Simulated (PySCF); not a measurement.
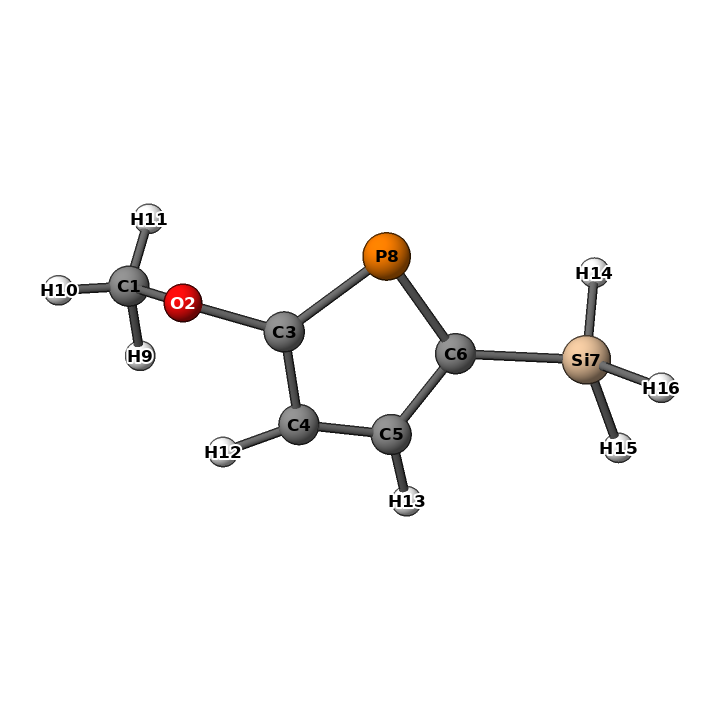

The questions are on isotropic NMR shieldings of the H atoms. The species has charge −1 and is a spin singlet. Geometry: a frame of a GFN2-xTB molecular-dynamics simulation, not a minimum. Properties computed with GIAO PBE0/pcSseg-1 NMR shielding, non-relativistic, gas phase (PySCF 2.14.0).

Give the isotropic NMR shieldings of the H atoms atom by atom.

| atom | σ (ppm) |
| --- | --- |
| H9 | 25.99 |
| H10 | 29.67 |
| H11 | 28.06 |
| H12 | 23.52 |
| H13 | 24.20 |
| H14 | 25.47 |
| H15 | 26.63 |
| H16 | 25.64 |

Timing: the PBE0/pcSseg-1 NMR shielding run behind this (16 atoms in its input) needed 38 s (wall time) on one thread (processor not recorded).
